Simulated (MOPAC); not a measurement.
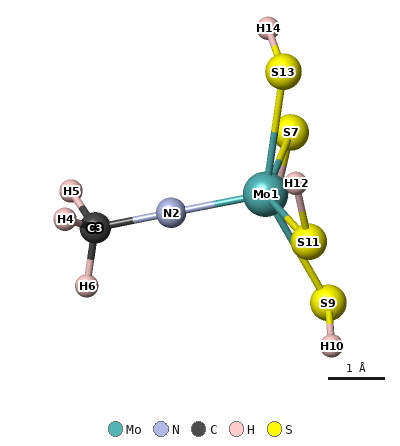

The starting structure (ball-and-stick view, seen at a tilt; atoms are numbered from 1 in the order of the input). Sticks mark near contacts. Bond lengths as drawn: C–H 1.10 Å, C–N 1.40 Å, H–S 1.33 Å, Mo–N 1.73 Å and Mo–S 2.44 to 2.45 Å.

## CH7MoNS4 (charge −1): geometry relaxation (part 1 of 2)

The run: geometry relaxation of CH7MoNS4, charge −1, multiplicity 2. Method and program: AM1, unrestricted (MOPAC 23.2.5).

The geometry comes from this level: GFN2-xTB.

**What the program printed**
```
MOPAC v23.2.5
AM1 CALCULATION RESULTS

 *  AM1        - The AM1 Hamiltonian to be used
 *  UHF        - UNRESTRICTED HARTREE-FOCK CALCULATION
 *
 *
 *
 *                 CHARGE ON SYSTEM = -1
 *
 *
 *
 *  EF         - USE EF ROUTINE FOR MINIMUM SEARCH
 *  THREADS=1  - MULTI-THREADING NOT USED
 *  CYCLES=    - DO A MAXIMUM OF 400 STEPS
 *  GNORM      - EXIT WHEN GRADIENT NORM DROPS BELOW 20.000
 *  AUX        - OUTPUT AUXILIARY INFORMATION
 *  DISP       - PRINT DISPERSION AND HYDROGEN BOND ENERGIES
AM1 UHF GNORM=20 EF DISP CHARGE=-1 CYCLES=400 AUX(PRECISION=9) THREADS=1
 AM1 optimise

   ATOM   CHEMICAL          X               Y               Z
  NUMBER   SYMBOL      (ANGSTROMS)     (ANGSTROMS)     (ANGSTROMS)

     1      Mo         -0.00575000  *  -0.00052000  *  -0.75905000  *
     2       N         -0.06755000  *  -0.00009000  *   0.97275000  *
     3       C         -0.06231000  *   0.01850000  *   2.36942000  *
     4       H         -0.96414000  *  -0.46302000  *   2.77401000  *
     5       H          0.81702000  *  -0.51844000  *   2.75601000  *
     6       H         -0.02531000  *   1.05254000  *   2.74310000  *
     7       S          2.36951000  *  -0.45384000  *  -1.18137000  *
     8       H          2.86573000  *   0.66811000  *  -0.67776000  *
     9       S          0.47030000  *   2.30314000  *  -1.40950000  *
    10       H         -0.76260000  *   2.79419000  *  -1.43788000  *
    11       S         -2.26650000  *   0.45331000  *  -1.58962000  *
    12       H         -2.76484000  *  -0.77556000  *  -1.63417000  *
    13       S         -0.39442000  *  -2.26441000  *  -1.58085000  *
    14       H          0.79084000  *  -2.81391000  *  -1.34508000  *

          CARTESIAN COORDINATES

    NO.       ATOM           X           Y           Z

     1        Mo         -0.0057     -0.0005     -0.7591
     2         N         -0.0675     -0.0001      0.9728
     3         C         -0.0623      0.0185      2.3694
     4         H         -0.9641     -0.4630      2.7740
     5         H          0.8170     -0.5184      2.7560
     6         H         -0.0253      1.0525      2.7431
     7         S          2.3695     -0.4538     -1.1814
     8         H          2.8657      0.6681     -0.6778
     9         S          0.4703      2.3031     -1.4095
    10         H         -0.7626      2.7942     -1.4379
    11         S         -2.2665      0.4533     -1.5896
    12         H         -2.7648     -0.7756     -1.6342
    13         S         -0.3944     -2.2644     -1.5808
    14         H          0.7908     -2.8139     -1.3451

           Empirical Formula: C H7 N Mo S4  =    14 atoms

      MOLECULAR POINT GROUP   :   C1

          UHF CALCULATION, NO. OF ALPHA ELECTRONS =   24
                           NO. OF BETA  ELECTRONS =   23

          Geometry optimization using EF

          DIAGONAL MATRIX USED AS START HESSIAN
```

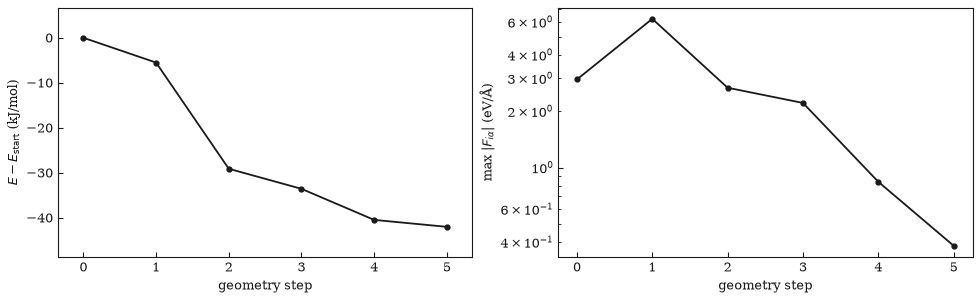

Progress of the relaxation, step by step (steps are counted from 0).

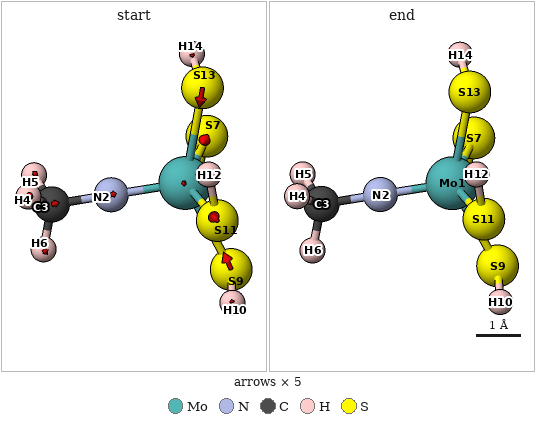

Before (left) and after (right) the relaxation, at one scale (ball-and-stick view, seen at a tilt). The red arrows give the displacements, magnified 5 times. The largest moves after the best rigid fit, 0.10 Å, are those of S11 and S13. By element the largest moves are S 0.10 Å, C 0.04 Å, H 0.03 Å, N 0.03 Å, Mo 0.02 Å. Among the contacts that change: Mo1–S9 2.441 → 2.345 Å, Mo1–S13 2.440 → 2.348 Å, Mo1–S11 2.451 → 2.365 Å, Mo1–N2 1.733 → 1.684 Å. Among the angles that change: Mo1–S7–H8 98.1° → 101.9°, Mo1–S11–H12 100.7° → 104.4°, Mo1–S9–H10 100.0° → 103.2°. Over 5 geometry steps the energy falls by 42.0 kJ/mol. Largest force component: 3 eV/Å at the start, 0.38 eV/Å at the end. (Atoms are counted from 1 in the order of the input.)

```
 CYCLE:     1 TIME:   0.031 TIME LEFT:  2.00D  GRAD.:   119.207 HEAT: -114.3279
 CYCLE:     2 TIME:   0.016 TIME LEFT:  2.00D  GRAD.:   203.056 HEAT: -115.6461
 CYCLE:     3 TIME:   0.008 TIME LEFT:  2.00D  GRAD.:    90.429 HEAT: -121.2871
 CYCLE:     4 TIME:   0.016 TIME LEFT:  2.00D  GRAD.:    66.427 HEAT: -122.3540
 CYCLE:     5 TIME:   0.008 TIME LEFT:  2.00D  GRAD.:    32.631 HEAT: -124.0043
 CYCLE:     6 TIME:   0.008 TIME LEFT:  2.00D  GRAD.:    16.486 HEAT: -124.3726

     GRADIENT = 16.48636 IS LESS THAN CUTOFF = 20.00000

 -------------------------------------------------------------------------------
 AM1 UHF GNORM=20 EF DISP CHARGE=-1 CYCLES=400 AUX(PRECISION=9) THREADS=1
 AM1 optimise

     GEOMETRY OPTIMISED USING EIGENVECTOR FOLLOWING (EF).
     SCF FIELD WAS ACHIEVED

                              AM1 CALCULATION

          FINAL HEAT OF FORMATION =       -124.37330 KCAL/MOL =    -520.37789 KJ/MOL

          TOTAL ENERGY            =     -32500.92901 KCAL/MOL = ELECTRONIC ENERGY + CORE-CORE REPULSION
          ENERGY OF ATOMS         =      32376.55571 KCAL/MOL
                              SUM =       -124.37330 KCAL/MOL
          DISPERSION ENERGY       =          0.00000 KCAL/MOL
                              SUM =       -124.37330 KCAL/MOL = FINAL HEAT OF FORMATION

          TOTAL ENERGY            =      -1409.37367 EV
          ELECTRONIC ENERGY       =      -5568.68098 EV
          CORE-CORE REPULSION     =       4159.30731 EV
          COSMO AREA              =        195.36 SQUARE ANGSTROMS
          COSMO VOLUME            =        210.97 CUBIC ANGSTROMS

          GRADIENT NORM           =         16.48636          =       4.40617 PER ATOM
          IONIZATION POTENTIAL    =          5.270132 EV
          ALPHA SOMO LUMO (EV)    =         -5.270  4.101
          BETA  SOMO LUMO (EV)    =         -5.429  3.597
          NO. OF ALPHA ELECTRONS  =         24
          NO. OF BETA  ELECTRONS  =         23
          MOLECULAR WEIGHT        =        257.2530         POINT GROUP:  C1

          MOLECULAR DIMENSIONS (Angstroms)

            Atom       Atom       Distance
            H    12    H     8     5.87666
            H    10    H    14     5.78203
            H     4    S     9     4.39039

          SCF CALCULATIONS        =          9

          WALL-CLOCK TIME         =      0.102 SECONDS
          COMPUTATION TIME        =      0.098 SECONDS

       FINAL  POINT  AND  DERIVATIVES

   PARAMETER     ATOM    TYPE            VALUE        GRADIENT
      1          1 Mo    CARTESIAN X     0.000944     -0.004673  KCAL/ANGSTROM
      2          1 Mo    CARTESIAN Y     0.002769     -0.329641  KCAL/ANGSTROM
      3          1 Mo    CARTESIAN Z    -0.749565      1.944885  KCAL/ANGSTROM
      4          2  N    CARTESIAN X    -0.074962      1.329919  KCAL/ANGSTROM
      5          2  N    CARTESIAN Y    -0.003740      0.410775  KCAL/ANGSTROM
      6          2  N    CARTESIAN Z     0.933039     -3.126579  KCAL/ANGSTROM
      7          3  C    CARTESIAN X    -0.065429     -0.057170  KCAL/ANGSTROM
      8          3  C    CARTESIAN Y     0.013110     -7.050950  KCAL/ANGSTROM
      9          3  C    CARTESIAN Z     2.318904     -8.807376  KCAL/ANGSTROM
     10          4  H    CARTESIAN X    -0.987573      0.483812  KCAL/ANGSTROM
     11          4  H    CARTESIAN Y    -0.476530      0.112993  KCAL/ANGSTROM
     12          4  H    CARTESIAN Z     2.743705      0.278069  KCAL/ANGSTROM
     13          5  H    CARTESIAN X     0.834443      0.446719  KCAL/ANGSTROM
     14          5  H    CARTESIAN Y    -0.532263     -0.056075  KCAL/ANGSTROM
     15          5  H    CARTESIAN Z     2.728709      0.568739  KCAL/ANGSTROM
     16          6  H    CARTESIAN X    -0.027430      0.544860  KCAL/ANGSTROM
     17          6  H    CARTESIAN Y     1.080915      7.135885  KCAL/ANGSTROM
     18          6  H    CARTESIAN Z     2.716949      2.900055  KCAL/ANGSTROM
     19          7  S    CARTESIAN X     2.278380      1.230490  KCAL/ANGSTROM
     20          7  S    CARTESIAN Y    -0.436900      1.975918  KCAL/ANGSTROM
     21          7  S    CARTESIAN Z    -1.173962      1.609681  KCAL/ANGSTROM
     22          8  H    CARTESIAN X     2.864001      1.470912  KCAL/ANGSTROM
     23          8  H    CARTESIAN Y     0.673680     -0.694300  KCAL/ANGSTROM
     24          8  H    CARTESIAN Z    -0.710202      2.171478  KCAL/ANGSTROM
     25          9  S    CARTESIAN X     0.455005     -0.306862  KCAL/ANGSTROM
     26          9  S    CARTESIAN Y     2.209573     -1.827577  KCAL/ANGSTROM
     27          9  S    CARTESIAN Z    -1.399718      0.862047  KCAL/ANGSTROM
     28         10  H    CARTESIAN X    -0.765819     -0.366718  KCAL/ANGSTROM
     29         10  H    CARTESIAN Y     2.774553      3.372044  KCAL/ANGSTROM
     30         10  H    CARTESIAN Z    -1.446876      0.358336  KCAL/ANGSTROM
     31         11  S    CARTESIAN X    -2.177127     -1.739273  KCAL/ANGSTROM
     32         11  S    CARTESIAN Y     0.433446     -0.274755  KCAL/ANGSTROM
     33         11  S    CARTESIAN Z    -1.563419      0.497452  KCAL/ANGSTROM
     34         12  H    CARTESIAN X    -2.753820     -4.209793  KCAL/ANGSTROM
     35         12  H    CARTESIAN Y    -0.780833     -0.752014  KCAL/ANGSTROM
     36         12  H    CARTESIAN Z    -1.637384     -0.544942  KCAL/ANGSTROM
     37         13  S    CARTESIAN X    -0.382029      0.405335  KCAL/ANGSTROM
     38         13  S    CARTESIAN Y    -2.168133      1.404243  KCAL/ANGSTROM
     39         13  S    CARTESIAN Z    -1.558542      0.717158  KCAL/ANGSTROM
     40         14  H    CARTESIAN X     0.792272      0.772442  KCAL/ANGSTROM
     41         14  H    CARTESIAN Y    -2.794277     -3.426546  KCAL/ANGSTROM
     42         14  H    CARTESIAN Z    -1.357329      0.570997  KCAL/ANGSTROM

   ATOM   CHEMICAL          X               Y               Z
  NUMBER   SYMBOL      (ANGSTROMS)     (ANGSTROMS)     (ANGSTROMS)

     1      Mo          0.00094393  *   0.00276892  *  -0.74956476  *
     2       N         -0.07496189  *  -0.00374022  *   0.93303876  *
     3       C         -0.06542852  *   0.01310990  *   2.31890381  *
     4       H         -0.98757333  *  -0.47653022  *   2.74370477  *
     5       H          0.83444330  *  -0.53226290  *   2.72870857  *
     6       H         -0.02743021  *   1.08091511  *   2.71694892  *
     7       S          2.27838033  *  -0.43690017  *  -1.17396199  *
     8       H          2.86400077  *   0.67367969  *  -0.71020239  *
     9       S          0.45500472  *   2.20957261  *  -1.39971762  *
    10       H         -0.76581931  *   2.77455345  *  -1.44687612  *
    11       S         -2.17712687  *   0.43344604  *  -1.56341884  *
    12       H         -2.75381986  *  -0.78083269  *  -1.63738385  *
    13       S         -0.38202896  *  -2.16813277  *  -1.55854198  *
    14       H          0.79227196  *  -2.79427747  *  -1.35732861  *

                             CARTESIAN COORDINATES

   1   Mo        0.000943933     0.002768917    -0.749564764
   2    N       -0.074961886    -0.003740218     0.933038755
   3    C       -0.065428525     0.013109904     2.318903812
   4    H       -0.987573331    -0.476530220     2.743704766
   5    H        0.834443296    -0.532262896     2.728708569
   6    H       -0.027430214     1.080915115     2.716948917
   7    S        2.278380329    -0.436900171    -1.173961995
   8    H        2.864000772     0.673679689    -0.710202387
   9    S        0.455004724     2.209572612    -1.399717617
  10    H       -0.765819307     2.774553447    -1.446876125
  11    S       -2.177126870     0.433446042    -1.563418841
  12    H       -2.753819861    -0.780832692    -1.637383848
  13    S       -0.382028955    -2.168132767    -1.558541980
  14    H        0.792271961    -2.794277470    -1.357328611

           Empirical Formula: C H7 N Mo S4  =    14 atoms

      MOLECULAR POINT GROUP   :   C1

          ALPHA EIGENVALUES
 -32.23344 -22.63929 -16.63399 -15.31070 -15.25679 -15.19738 -13.58538 -12.38904
 -12.36958 -11.81880 -11.62011 -10.46772 -10.30785  -8.53417  -8.48392  -8.46691
  -7.89255  -6.96668  -6.65274  -6.52480  -6.47947  -5.51806  -5.45035  -5.27013
   4.10135   4.20538   4.48456   4.62312   4.80682   5.23434   5.29248   5.76274
   6.70330   6.99043   7.03917   7.06419   9.62885  19.16274  19.18803  20.79840
```
